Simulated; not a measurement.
Below: the electronic bands of GaP wire along [100], 14 atoms a period, H-terminated.

Computed with an electronic-structure code: DFT PBE, plane waves, PAW; bands of a perfect wire. Run with cutoff 420 eV, 1×1×15 k-mesh, Fermi-Dirac occupations, smearing width 0.05 eV, PAW set soft 2. The program's warnings: xc potential rough in thin density.

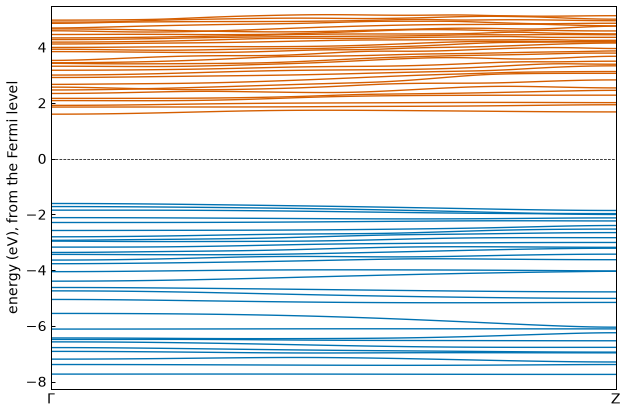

Electronic bands along the path; lines of filled and empty bands in two colours.

Question: Read off the main features.

The 142 valence electrons fill 71 bands exactly, which allows a gap. The path shows a direct gap of 3.21 eV (valence top at Γ, conduction bottom at Γ).

The run (SCF, bands and DOS, PBE, Ga7P7H16, 30 atoms, k-mesh 1×1×15, cutoff 420 eV) took 6.4 min on 4 threads of Arm Neoverse V1, shared host.

[Hosts, paths, dates, database ids (printed as entryN), source tags and the programs' standing remarks are cut or masked in the printed files.]
